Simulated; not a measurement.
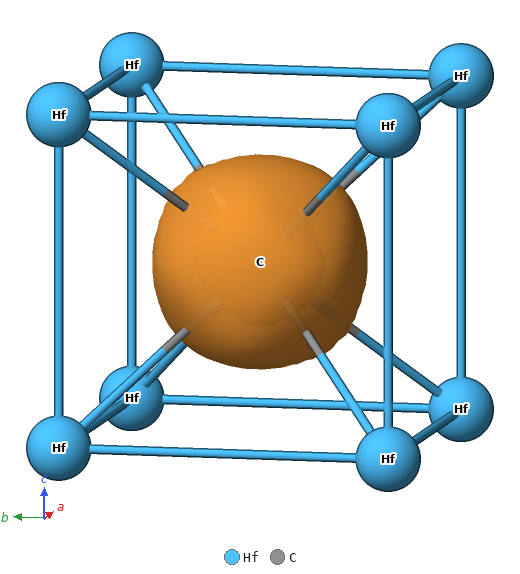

Figure. HfC. Isosurface of the ELF at 0.7 (orange), seen at an oblique angle. Only the valence region is drawn (cores and ρ < 0.01 e/Å³ removed). Sticks mark near contacts.

Space group Pm-3m; a generated structure, not necessarily the stable one; changed on purpose from its base cell (volume × 0.962 of the coarse rest volume); computed pressure about 11 GPa in this cell.

Method: DFT LDA, scalar-relativistic, plane waves, PAW.

```cif
data_structure
_symmetry_space_group_name_H-M 'P 1'
_symmetry_Int_Tables_number 1
_cell_length_a 2.8050
_cell_length_b 2.8050
_cell_length_c 2.8050
_cell_angle_alpha 90.000
_cell_angle_beta 90.000
_cell_angle_gamma 90.000
_cell_volume 22.07
loop_
_atom_site_label
_atom_site_type_symbol
_atom_site_fract_x
_atom_site_fract_y
_atom_site_fract_z
_atom_site_occupancy
Hf1 Hf 0.00000 0.00000 0.00000 1
C1 C 0.50000 0.50000 0.50000 1
```

> What do the ELF domains correspond to?

At this value the surface marks out one region wrapped around C (its valence shell), counted in one cell of 2 atoms. Any copies at cell faces, edges or corners count once. Along the contacts the grid gives the following. Hf–C (2.43 Å): the ELF peaks at about 0.80 in the valence shell of C, 0.7 Å from its nucleus, and is about 0.20 at the midpoint (no shared electron pair shows on this line). Hf–Hf (2.81 Å): the ELF is about 0.15 at the midpoint; no shared electron pair shows on this line.

The LDA single point behind this (2 atoms in its input) took 6.6 s on one thread of Arm Neoverse N1, with a peak memory of 0.38 GiB. Launch command: `dft run input.yaml --threads 1 --pin off --max-ram 1228MiB --backend cpu --events-out ev --progress --plain --runs-dir out`. The host was shared, so the time is rough. The program was a development build.
